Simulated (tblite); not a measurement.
## Run report: CH$_{5}$Cl$_{2}$PSi, geometry relaxation

CH$_{5}$Cl$_{2}$PSi, computed with GFN2-xTB geometry optimisation, gas phase (tblite 0.8.0).

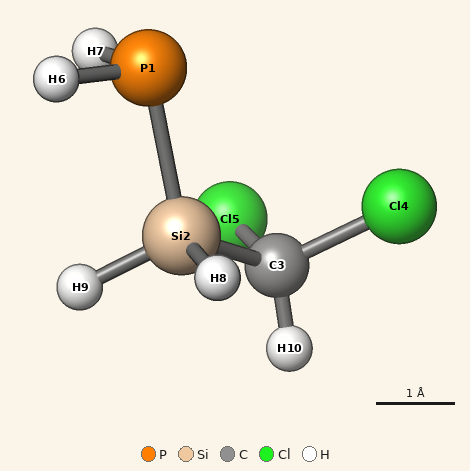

*The input geometry (ball-and-stick view, seen at a tilt; atoms are numbered from 1 in the order of the input).*

**Input**
```
{"job": {"xc": "GFN2-xTB", "basis": "xTB", "kind": "relax"}, "charge": 0, "multiplicity": 1}
P     -1.852200     0.771500     0.209900
Si    -0.080500    -0.540300     0.413600
C      1.502000     0.196300    -0.170400
Cl     1.888800     1.671500     0.744500
Cl     1.375900     0.587700    -1.898800
H     -2.848100    -0.225700     0.396600
H     -1.927200     0.757900    -1.205800
H      0.015600    -0.927500     1.861400
H     -0.393000    -1.794600    -0.321300
H      2.327700    -0.492100    -0.052300
```

The first line tells a small driver script what to run in tblite; the rest is the geometry in Å.

Launch command:
```bash
OMP_NUM_THREADS=1 python <driver script> task.json out
```

**Log**
```
step      E/eV     max force
  0    -490.23014    2.767
  1    -490.34256    1.112
  2    -490.38331    0.404
  3    -490.39982    0.415
  4    -490.41453    0.293
  5    -490.42106    0.208
  6    -490.42419    0.148
  7    -490.42620    0.122
  8    -490.42845    0.152
  9    -490.43158    0.175
 10    -490.43535    0.209
 11    -490.43908    0.169
 12    -490.44182    0.140
 13    -490.44355    0.121
 14    -490.44493    0.094
 15    -490.44634    0.108
 16    -490.44778    0.099
 17    -490.44919    0.101
 18    -490.45059    0.119
 19    -490.45200    0.113
 20    -490.45333    0.097
 21    -490.45446    0.083
 22    -490.45557    0.098
 23    -490.45684    0.115
 24    -490.45793    0.090
 25    -490.45851    0.042
 26    -490.45874    0.041
 27    -490.45892    0.042
 28    -490.45924    0.069
 29    -490.45977    0.085
 30    -490.46037    0.069
 31    -490.46071    0.033
 32    -490.46071    0.033
 33    -490.46079    0.029
 34    -490.46090    0.024
 35    -490.46096    0.027
 36    -490.46110    0.033
 37    -490.46116    0.030
 38    -490.46120    0.020
 39    -490.46123    0.014
 40    -490.46127    0.018
 41    -490.46130    0.024
 42    -490.46134    0.022
 43    -490.46136    0.015
 44    -490.46139    0.016
 45    -490.46142    0.016
 46    -490.46145    0.017
 47    -490.46148    0.014
 48    -490.46150    0.018
 49    -490.46152    0.016
 50    -490.46153    0.013
 51    -490.46155    0.012
 52    -490.46157    0.014
 53    -490.46159    0.017
 54    -490.46162    0.019
 55    -490.46164    0.017
 56    -490.46167    0.015
 57    -490.46170    0.016
 58    -490.46172    0.016
 59    -490.46177    0.020
 60    -490.46184    0.030
 61    -490.46194    0.035
 62    -490.46204    0.026
 63    -490.46211    0.020
 64    -490.46215    0.017
 65    -490.46221    0.025
 66    -490.46230    0.034
 67    -490.46242    0.037
 68    -490.46252    0.025
 69    -490.46256    0.015
 70    -490.46258    0.016
 71    -490.46261    0.023
 72    -490.46266    0.024
 73    -490.46270    0.016
 74    -490.46272    0.009
 75    -490.46274    0.012
 76    -490.46275    0.017
 77    -490.46279    0.023
 78    -490.46286    0.026
 79    -490.46294    0.027
 80    -490.46299    0.018
 81    -490.46302    0.016
 82    -490.46304    0.015
 83    -490.46307    0.021
 84    -490.46313    0.031
 85    -490.46323    0.040
 86    -490.46336    0.041
 87    -490.46348    0.032
 88    -490.46355    0.023
 89    -490.46360    0.028
 90    -490.46365    0.033
 91    -490.46371    0.029
 92    -490.46381    0.022
 93    -490.46385    0.024
 94    -490.46395    0.024
 95    -490.46405    0.029
 96    -490.46418    0.030
 97    -490.46427    0.020
 98    -490.46431    0.020
 99    -490.46435    0.028
100    -490.46440    0.019
101    -490.46454    0.020
102    -490.46467    0.027
103    -490.46492    0.042
104    -490.46520    0.049
105    -490.46547    0.038
106    -490.46566    0.043
107    -490.46577    0.037
108    -490.46593    0.031
109    -490.46605    0.018
110    -490.46613    0.022
111    -490.46620    0.028
112    -490.46629    0.029
113    -490.46637    0.021
114    -490.46644    0.017
115    -490.46648    0.016
116    -490.46653    0.025
117    -490.46658    0.021
118    -490.46662    0.019
119    -490.46664    0.013
120    -490.46666    0.012
121    -490.46669    0.013
122    -490.46672    0.016
123    -490.46674    0.012
124    -490.46675    0.008
125    -490.46676    0.007
126    -490.46676    0.007
127    -490.46677    0.008
128    -490.46678    0.006
129    -490.46678    0.004
```

**Trajectory as extended XYZ (Å, eV, eV/Å), 12 frames, from step=0 to step=129**
```
10
Properties=species:S:1:pos:R:3:forces:R:3 step=0 energy=-490.23014
P    -1.8522    0.7715    0.2099   -0.6060   0.3470  -0.3780
Si   -0.0805   -0.5403    0.4136   -2.0180  -1.5870   1.0310
C     1.5020    0.1963   -0.1704    1.0630   0.6270  -0.4550
Cl    1.8888    1.6715    0.7445    0.0060  -0.0330   0.0290
Cl    1.3759    0.5877   -1.8988    0.0390  -0.0150  -0.0630
H    -2.8481   -0.2257    0.3966    0.6180   0.3190  -0.1920
H    -1.9272    0.7579   -1.2058    0.0000  -0.1230   0.5730
H     0.0156   -0.9275    1.8614    0.1640   0.2520  -0.5310
H    -0.3930   -1.7946   -0.3213    0.4240   0.1890   0.0420
H     2.3277   -0.4921   -0.0523    0.3090   0.0240  -0.0560
10
Properties=species:S:1:pos:R:3:forces:R:3 step=11 energy=-490.43908
P    -1.8475    0.8361    0.2100    0.0240   0.0140   0.0050
Si   -0.1691   -0.6101    0.4379   -0.0650  -0.0030  -0.0290
C     1.4709    0.1834   -0.1741    0.0190  -0.0550   0.0250
Cl    1.8300    1.6406    0.7580   -0.0280   0.1470   0.0780
Cl    1.3507    0.5744   -1.8946   -0.0430   0.0500  -0.1420
H    -2.8057   -0.1521    0.3689   -0.0510   0.0140   0.0780
H    -1.9241    0.7408   -1.1678    0.0540   0.0500  -0.0950
H     0.0477   -0.8974    1.8505    0.0070  -0.0400   0.1090
H    -0.2735   -1.8396   -0.3454    0.0040  -0.1170  -0.0280
H     2.3296   -0.4714   -0.0659    0.0790  -0.0600  -0.0020
10
Properties=species:S:1:pos:R:3:forces:R:3 step=23 energy=-490.45684
P    -1.7685    0.8421    0.1928   -0.0600   0.0880  -0.0210
Si   -0.1690   -0.6799    0.4321    0.0870  -0.0120   0.0260
C     1.4497    0.1723   -0.1776    0.0550   0.0900  -0.0470
Cl    1.7231    1.6525    0.7654   -0.0440  -0.0360  -0.0010
Cl    1.2960    0.5927   -1.8993   -0.0230  -0.0300   0.0340
H    -2.8209   -0.0400    0.3986    0.0370   0.0010  -0.0140
H    -1.8735    0.7638   -1.1889    0.0190  -0.0280   0.0210
H     0.0378   -0.9332    1.8582    0.0010  -0.0310   0.0110
H    -0.2181   -1.9374   -0.3169   -0.0370  -0.0350  -0.0190
H     2.3524   -0.4283   -0.0869   -0.0360  -0.0070   0.0100
10
Properties=species:S:1:pos:R:3:forces:R:3 step=35 energy=-490.46096
P    -1.7384    0.8608    0.1843   -0.0220  -0.0150  -0.0020
Si   -0.1627   -0.6904    0.4391    0.0020  -0.0230   0.0120
C     1.4423    0.1769   -0.1808    0.0120   0.0170  -0.0100
Cl    1.6717    1.6579    0.7691    0.0000  -0.0040  -0.0140
Cl    1.2703    0.5886   -1.9006    0.0000  -0.0060   0.0200
H    -2.7956   -0.0121    0.4020    0.0070   0.0200  -0.0050
H    -1.8380    0.7471   -1.1951    0.0080  -0.0070   0.0110
H     0.0455   -0.9688    1.8610    0.0080   0.0040  -0.0060
H    -0.2407   -1.9480   -0.3116   -0.0120   0.0090  -0.0140
H     2.3545   -0.4074   -0.0898   -0.0010   0.0040   0.0090
10
Properties=species:S:1:pos:R:3:forces:R:3 step=46 energy=-490.46145
P    -1.7394    0.8596    0.1873    0.0020   0.0010   0.0000
Si   -0.1630   -0.6923    0.4410    0.0100   0.0050   0.0000
C     1.4427    0.1784   -0.1776   -0.0060  -0.0030  -0.0110
Cl    1.6690    1.6649    0.7642   -0.0050  -0.0080  -0.0140
Cl    1.2702    0.5798   -1.8996    0.0040  -0.0020   0.0140
H    -2.8014   -0.0072    0.4012    0.0060   0.0000  -0.0010
H    -1.8298    0.7395   -1.1917   -0.0030   0.0030   0.0020
H     0.0555   -0.9737    1.8602   -0.0030  -0.0090   0.0000
H    -0.2510   -1.9401   -0.3245    0.0000   0.0030   0.0020
H     2.3559   -0.4042   -0.0830   -0.0070   0.0090   0.0080
10
Properties=species:S:1:pos:R:3:forces:R:3 step=58 energy=-490.46172
P    -1.7356    0.8633    0.1926    0.0090  -0.0080   0.0060
Si   -0.1622   -0.6933    0.4420   -0.0060  -0.0010  -0.0070
C     1.4415    0.1800   -0.1767   -0.0060  -0.0090   0.0060
Cl    1.6543    1.6780    0.7495    0.0010  -0.0070   0.0010
Cl    1.2778    0.5646   -1.9019   -0.0010  -0.0060  -0.0110
H    -2.7959   -0.0053    0.4038   -0.0090   0.0000   0.0040
H    -1.8265    0.7439   -1.1866    0.0020   0.0050   0.0020
H     0.0580   -0.9931    1.8579   -0.0040   0.0080  -0.0120
H    -0.2580   -1.9348   -0.3334    0.0060   0.0050   0.0040
H     2.3556   -0.3986   -0.0698    0.0070   0.0130   0.0070
10
Properties=species:S:1:pos:R:3:forces:R:3 step=70 energy=-490.46258
P    -1.7220    0.8680    0.2289   -0.0070  -0.0140  -0.0040
Si   -0.1616   -0.7077    0.4277   -0.0080  -0.0070   0.0090
C     1.4415    0.1785   -0.1730   -0.0030   0.0080  -0.0040
Cl    1.5864    1.7180    0.6965    0.0040  -0.0030   0.0000
Cl    1.3128    0.4882   -1.9169    0.0080  -0.0010  -0.0060
H    -2.7927    0.0066    0.4188    0.0010   0.0000   0.0010
H    -1.8195    0.7874   -1.1529    0.0030   0.0130  -0.0010
H     0.0516   -1.0350    1.8380    0.0080   0.0020   0.0040
H    -0.2573   -1.9330   -0.3716    0.0020   0.0050   0.0000
H     2.3695   -0.3662   -0.0180   -0.0090  -0.0020   0.0010
10
Properties=species:S:1:pos:R:3:forces:R:3 step=82 energy=-490.46304
P    -1.7254    0.8651    0.2594   -0.0060  -0.0110  -0.0010
Si   -0.1647   -0.7139    0.4223   -0.0010   0.0000   0.0070
C     1.4355    0.1795   -0.1744    0.0090   0.0030  -0.0090
Cl    1.5525    1.7416    0.6572   -0.0030   0.0000   0.0010
Cl    1.3467    0.4422   -1.9286   -0.0020  -0.0030   0.0020
H    -2.7989   -0.0001    0.4130    0.0030  -0.0020  -0.0080
H    -1.8097    0.8312   -1.1256    0.0030   0.0070   0.0040
H     0.0658   -1.0541    1.8271   -0.0070  -0.0020   0.0060
H    -0.2550   -1.9313   -0.3897   -0.0090   0.0060   0.0030
H     2.3620   -0.3555    0.0168    0.0130   0.0020  -0.0070
10
Properties=species:S:1:pos:R:3:forces:R:3 step=93 energy=-490.46385
P    -1.7369    0.8536    0.3181    0.0090  -0.0120  -0.0010
Si   -0.1651   -0.7209    0.4216    0.0060   0.0020  -0.0030
C     1.4343    0.1781   -0.1781    0.0060   0.0060  -0.0140
Cl    1.4980    1.7780    0.5859   -0.0090   0.0030   0.0020
Cl    1.3926    0.3627   -1.9449   -0.0200  -0.0040   0.0120
H    -2.8038   -0.0312    0.3753    0.0040   0.0040  -0.0020
H    -1.7800    0.9176   -1.0679    0.0140   0.0040   0.0010
H     0.0768   -1.0858    1.8191   -0.0010   0.0030  -0.0050
H    -0.2755   -1.9224   -0.4105    0.0070   0.0040   0.0040
H     2.3687   -0.3251    0.0589   -0.0140  -0.0100   0.0060
10
Properties=species:S:1:pos:R:3:forces:R:3 step=105 energy=-490.46547
P    -1.7387    0.8326    0.3811    0.0300   0.0060   0.0030
Si   -0.1664   -0.7410    0.4366    0.0260  -0.0020  -0.0030
C     1.4161    0.1775   -0.1811   -0.0110  -0.0040  -0.0200
Cl    1.4257    1.8118    0.5055    0.0020   0.0100   0.0360
Cl    1.3725    0.2892   -1.9543    0.0080  -0.0230   0.0020
H    -2.8006   -0.0539    0.2883   -0.0130   0.0110  -0.0220
H    -1.6809    1.0276   -0.9919   -0.0170  -0.0060   0.0050
H     0.0890   -1.1196    1.8276    0.0090  -0.0080  -0.0030
H    -0.2695   -1.9274   -0.4168   -0.0080  -0.0080   0.0150
H     2.3616   -0.2921    0.0825   -0.0260   0.0250  -0.0120
10
Properties=species:S:1:pos:R:3:forces:R:3 step=117 energy=-490.46658
P    -1.7351    0.8206    0.4022    0.0180   0.0040   0.0110
Si   -0.1639   -0.7559    0.4481   -0.0060   0.0040  -0.0060
C     1.4012    0.1787   -0.1876   -0.0040   0.0000   0.0060
Cl    1.3908    1.8181    0.4903   -0.0090   0.0010   0.0020
Cl    1.3492    0.2671   -1.9604    0.0060   0.0060  -0.0060
H    -2.8009   -0.0474    0.2254   -0.0130  -0.0080   0.0010
H    -1.6298    1.0771   -0.9567    0.0050  -0.0010  -0.0120
H     0.1102   -1.1340    1.8354    0.0060   0.0030   0.0070
H    -0.2675   -1.9481   -0.3961   -0.0080  -0.0050  -0.0010
H     2.3545   -0.2717    0.0767    0.0050  -0.0030  -0.0020
10
Properties=species:S:1:pos:R:3:forces:R:3 step=129 energy=-490.46678
P    -1.7291    0.8240    0.3972    0.0020  -0.0020   0.0000
Si   -0.1642   -0.7582    0.4466    0.0000   0.0000   0.0010
C     1.4006    0.1780   -0.1882   -0.0020  -0.0030   0.0010
Cl    1.3836    1.8139    0.4984    0.0000   0.0020  -0.0010
Cl    1.3521    0.2762   -1.9608    0.0020   0.0020   0.0000
H    -2.8012   -0.0405    0.2346    0.0010   0.0010  -0.0010
H    -1.6285    1.0667   -0.9654   -0.0010  -0.0020   0.0020
H     0.1155   -1.1317    1.8344   -0.0010   0.0010  -0.0010
H    -0.2746   -1.9525   -0.3942    0.0000   0.0020   0.0010
H     2.3549   -0.2712    0.0750   -0.0010  -0.0010  -0.0010
```

**Results in brief**

- outcome: converged
- total energy: −490.4668 eV
- hardware: 1 CPU thread, shared host
- wall time: 0.63 s
- peak memory: 0.18 GiB

Hardware: one thread of Intel Xeon 6975P-C. The machine was shared with other jobs.
